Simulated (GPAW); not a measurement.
# 1T-CaBr2 monolayer in an electric field, part 2 of 2

Aim: the dipole that a field along the normal induces in 1T-CaBr2 monolayer.

GPAW 26.7.0; GPAW, PAW setups; layer in a repeated cell with vacuum, relaxation of atoms and in-plane cell (the session's first sound run).

So far. Step 8 (Field on): The dipole is now 0.0372 e Å, against 4.2e-4 in the run without a field. Step 9 (In a field): The dipole is now 0.0744 e Å, against 4.2e-4 in the run without a field.

### 10. In a field

Level of this step: GPAW, PAW setups; slab in vacuum (GPAW).

File run.py:

```python
import json
import numpy as np
from ase import Atoms
from gpaw import GPAW, PW
from gpaw.external import ConstantElectricField

slab = Atoms(
    ['Br', 'Ca', 'Br'],
    positions=[
        [2.14906, 1.24076, 8.00000],
        [0.00000, -0.00000, 9.56162],
        [-0.00000, 2.48152, 11.12324]],
    cell=[[4.29812, -0.0, 0.0], [-2.14906, 3.72228, 0.0], [0.0, 0.0, 19.1232]],
    pbc=[True, True, False])

slab.calc = GPAW(mode=PW(400), xc='PBE', kpts={'size': (9, 9, 1), 'gamma': True},
                 occupations={'name': 'fermi-dirac', 'width': 0.05}, nbands='160%',
                 convergence={'density': 1e-05}, maxiter=200,
                 poissonsolver={'dipolelayer': 'xy'},
                 external=ConstantElectricField(0.3, [0, 0, 1]),
                 symmetry={'tolerance': 1e-3}, txt='slab.txt')
result = {}
energy = slab.get_potential_energy()
fermi = slab.calc.get_fermi_level()
v = slab.calc.get_electrostatic_potential().mean((0, 1)) - fermi
n = slab.calc.get_pseudo_density().mean((0, 1))
L = slab.cell[2, 2]
z = np.arange(len(v)) * L / len(v)
low, high = slab.positions[:, 2].min(), slab.positions[:, 2].max()
below, above = np.interp([low - 5.8, high + 5.8], z, v)
slopes = [np.interp(x, z, np.gradient(v, z)) for x in (low - 5.8, high + 5.8)]
eps = np.array([[slab.calc.get_eigenvalues(k, s) for k in range(len(slab.calc.get_ibz_k_points()))]
                for s in range(slab.calc.get_number_of_spins())]) - fermi
top, bottom = eps[eps < 0].max(), eps[eps > 0].min()
dipole = slab.get_dipole_moment()[2]
print(f'energy {energy:.4f} eV, Fermi level {fermi:.4f} eV, dipole {dipole:.5f} e A')
print(f'potential 5.8 A off the faces, from the Fermi level: lower {below:.4f} eV, upper {above:.4f} eV')
print(f'slope of the potential there: lower {slopes[0]:.5f}, upper {slopes[1]:.5f} eV/A')
print(f'nearest levels on the mesh: {top:.4f} and {bottom:.4f} eV')
print('magnetic moment', round(slab.get_magnetic_moment(), 3))
result.update(energy=energy, fermi=fermi, dipole=dipole, below=below, above=above, slopes=slopes, edges=[top, bottom],
              z=z.tolist(), v=v.tolist(), n=n.tolist(), positions=slab.positions.tolist(),
              forces=slab.get_forces(apply_constraint=False).tolist(), moments=slab.get_magnetic_moments().tolist())
json.dump(result, open('result.json', 'w'))
```

Run with:

```sh
OMP_NUM_THREADS=1 OPENBLAS_NUM_THREADS=1 python run.py
```

The log of the run:

```text
energy -11.4560 eV, Fermi level -2.7935 eV, dipole 0.11156 e A
potential 5.8 A off the faces, from the Fermi level: lower 6.0014 eV, upper 4.7396 eV
slope of the potential there: lower -0.00002, upper -0.00000 eV/A
nearest levels on the mesh: -2.2339 and 2.7919 eV
magnetic moment 0.0
```

Run time: 38 s. Hardware: 1 thread of Intel Xeon Platinum 8488C (Sapphire Rapids), shared host; peak memory 0.29 GiB.

The electrostatic potential energy of an electron (without an applied field's), less the Fermi level, planar mean oscillates, so the rows of the table below give means over windows of 2 Å about each position, cut where the curve ends. Its maxima inside the range that stand out by 2 % of the span (Å: eV): 3.1: 6.00, 8.8: -2.13, 10.3: -2.44. Its minima: 8.1: -8.56, 9.6: -8.58, 11.0: -9.23.

The electrostatic potential energy of an electron (without an applied field's), less the Fermi level, planar mean by z; means over each step:

```tsv
z (Å)	electrostatic potential energy of an electron (without an applied field's), less the Fermi level, planar mean (eV)
0	5.88
2	6.00
4	6.00
6	5.74
8	-3.09
10	-5.51
12	0.0670
14	4.73
16	4.74
18	4.77
```

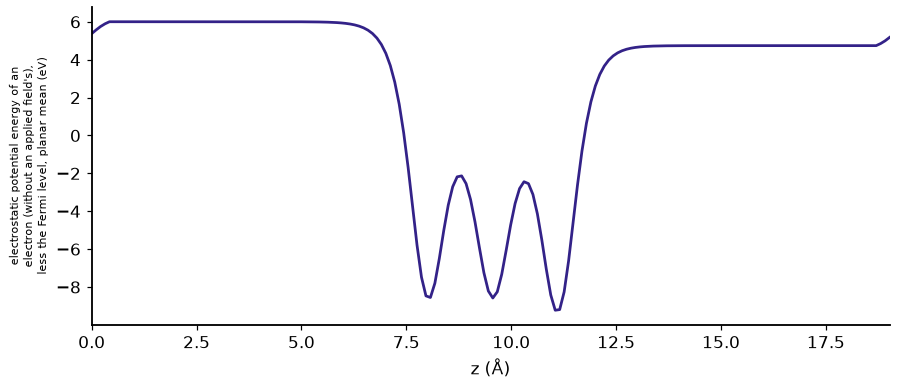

Electrostatic potential energy of an electron (without an applied field's), less the Fermi level, planar mean against z.

The dipole is now 0.112 e Å, against 4.2e-4 in the run without a field.

### 11. The series

The members are put on one axis.

This step: induced dipole against applied field (GPAW 26.7.0).

The dipole along the normal by field:

```tsv
field (V/Å)	dipole along the normal (e·Å)
-0.200	-0.0744
-0.100	-0.0372
-0.050	-0.0186
0.000	4.2e-4
0.050	0.0186
0.100	0.0372
0.200	0.0744
0.300	0.112
```

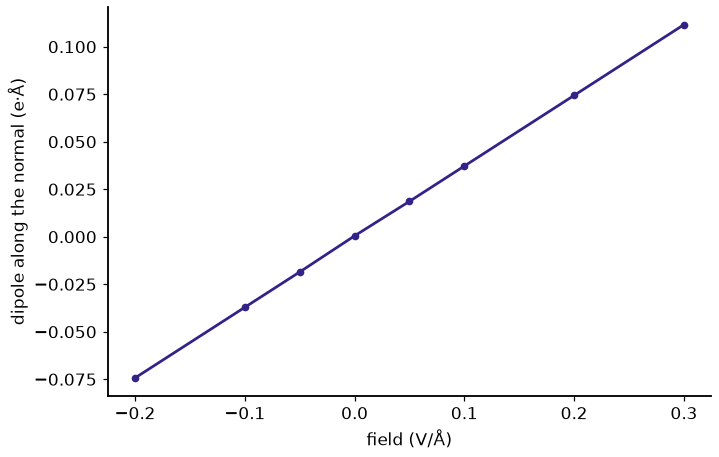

Dipole along the normal, plotted against field.

### 12. A changed run

One more run, with changed settings.

This step: GPAW, PAW setups; slab in vacuum (GPAW 26.7.0).

Changes to run.py since step 10:

```diff
@@ -4,3 +4,2 @@
 from gpaw import GPAW, PW
-from gpaw.external import ConstantElectricField
 
@@ -15,7 +14,6 @@
 
-slab.calc = GPAW(mode=PW(400), xc='PBE', kpts={'size': (9, 9, 1), 'gamma': True},
+slab.calc = GPAW(mode=PW(400), xc='pbe96', kpts={'size': (9, 9, 1), 'gamma': True},
                  occupations={'name': 'fermi-dirac', 'width': 0.05}, nbands='160%',
-                 convergence={'density': 1e-05}, maxiter=200,
+                 convergence={'density': 1e-05}, maxiter=100,
                  poissonsolver={'dipolelayer': 'xy'},
-                 external=ConstantElectricField(0.3, [0, 0, 1]),
                  symmetry={'tolerance': 1e-3}, txt='slab.txt')
```

The log of the run:

```text
NameError: Unknown functional: pbe96.
```

Wall time 0.86 s (1 thread); peak memory 0.1 GiB.

The input was rejected at the start.

The program's message: “NameError: Unknown functional: pbe96.”

The change that led to it: xc = "pbe96".

### 13. Outcome

- work function, upper and lower face (Fermi level placed in the gap by the smearing): 5.055 and 5.060 eV
- ionisation energy from the upper face (highest filled level on the mesh): 7.61 eV
- electron affinity from the upper face (lowest empty Kohn-Sham level on the mesh): 2.57 eV
- dipole along the normal: 4.2e-4 e Å
- induced dipole per field: 0.372 e Å per V/Å
- out-of-plane polarisability per area, α/(ε0 A): 4.21 Å

In words: The field induces 0.372 e Å per V/Å, a polarisable thickness α/(ε0 A) of 4.21 Å beside 3.12 Å between the outermost nuclei. A perfect conductor would give the distance between its two image planes; a dielectric of thickness t gives t(1 - 1/ε). The levels nearest the Fermi level on the mesh lie 5.04 eV apart, so the slab is gapped there: the smearing puts the Fermi level inside the gap, and from either face the ionisation energy is the work function plus 2.6 eV. Both are Kohn-Sham levels on the mesh, and semilocal gaps are too small, so the affinity tends to come out too large and the ionisation energy too small. The induced dipole is linear in the field over this range. The small printed dipole stands for a step of -4.8 meV from the lower to the upper face, and the probes find -5.1 meV; values this small are near the numerical noise of both. The layer's cell and atoms come from the relaxation; spin-orbit coupling and temperature are left out.

[Logs are printed without paths, hosts, clocks, repeated set-up lines and the standing remarks that a program may print on its own settings, such as how far it seeks lower states.]

[Hosts, paths, dates, database ids (printed as entryN), source tags and the programs' standing remarks are cut or masked in the printed files.]
